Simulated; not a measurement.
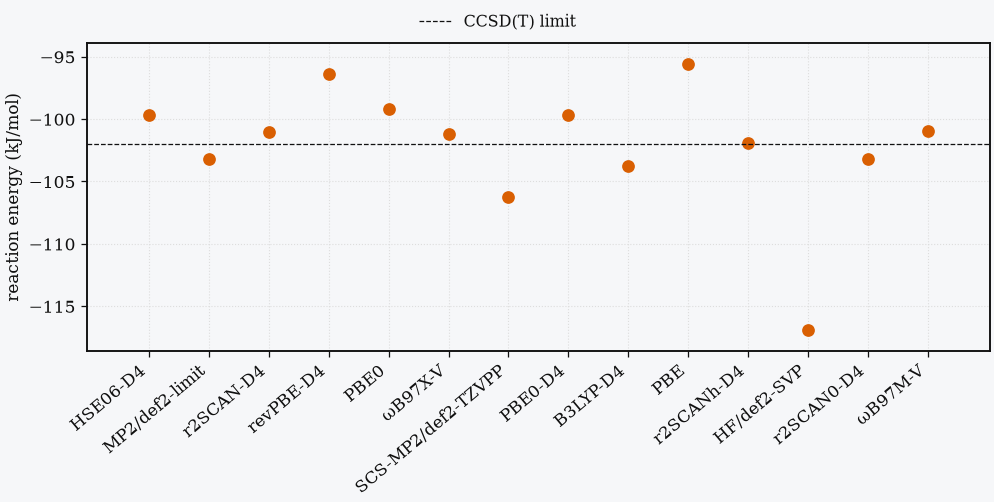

Electronic reaction energy of CH₄BClO (OBCCl) + SiNH₅ (N[SiH3]) → BSiNH₆O (OBN[SiH3]) + CH₃Cl (CCl) (SMILES in brackets) at several levels (functionals in def2-TZVPP unless a basis is named), isolated molecules at PBE0-D4 triple-zeta geometries, minima by their frequencies, no zero-point or thermal terms. The line is frozen-core CCSD(T) at the basis limit (MP2 extrapolated from triple and quadruple zeta, plus CCSD(T) less MP2 in a smaller set). No dispersion term is added to PBE0 and PBE. The distance of SCS-MP2/def2-TZVPP and HF/def2-SVP to the limit includes basis error.

**Which level comes closest to the line (CCSD(T) limit), and which misses most?**

Closest r2SCANh-D4 (−101.9 kJ/mol), against −102.0 kJ/mol; farthest HF/def2-SVP (−116.9 kJ/mol).

**Give the values.**

```csv
level,kJ/mol,less CCSD(T) limit
HSE06-D4,−99.7,2.3
MP2/def2-limit,−103.2,−1.2
r2SCAN-D4,−101.0,0.9
revPBE-D4,−96.4,5.6
PBE0,−99.2,2.8
ωB97X-V,−101.2,0.8
SCS-MP2/def2-TZVPP,−106.2,−4.3
PBE0-D4,−99.6,2.3
B3LYP-D4,−103.8,−1.8
PBE,−95.6,6.4
r2SCANh-D4,−101.9,0.0
HF/def2-SVP,−116.9,−14.9
r2SCAN0-D4,−103.2,−1.2
ωB97M-V,−101.0,1.0
CCSD(T) limit,−102.0,0.0
```

Known limits of this run: one conformer of each flexible molecule.
